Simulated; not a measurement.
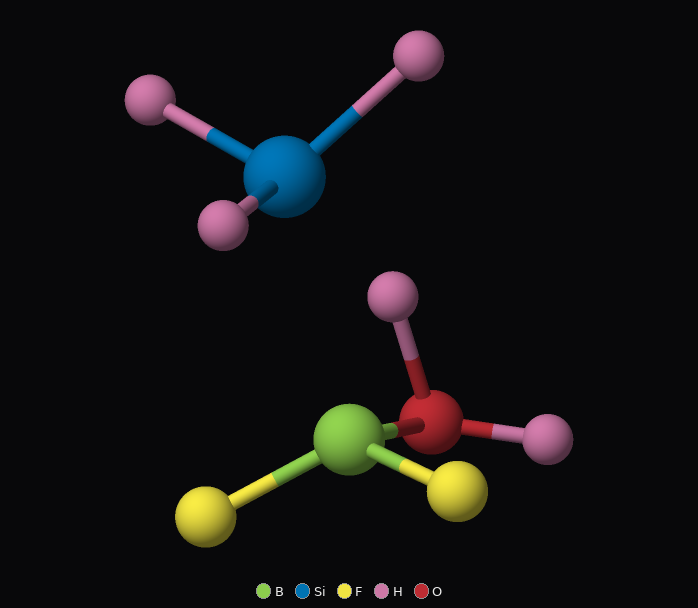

Sticks follow a distance rule. Harmonic vibrations computed with RKS PBE0-D4/def2-TZVP at a stationary point of the same level.

Question: How many imaginary frequencies does it have?

Answer: A first-order saddle point: one imaginary frequency, 1347i cm⁻¹.

Question: How many vibrational modes are there, and where do they lie?

Answer: 24 modes: 1347i, 83, 156, 210, 349, 352, 407, 427, 496, 542, 607, 774, 908, 928, 934, 972, 1072, 1238, 1347, 1909, 2210, 2230, 2240, 3801 cm⁻¹.

Time and hardware: the PBE0-D4/def2-TZVP vibrational analysis behind this (10 atoms in its input) took 1.8 min of wall time on 4 threads of Arm Neoverse V2. The host was shared, so the time is rough. The program was a development build.
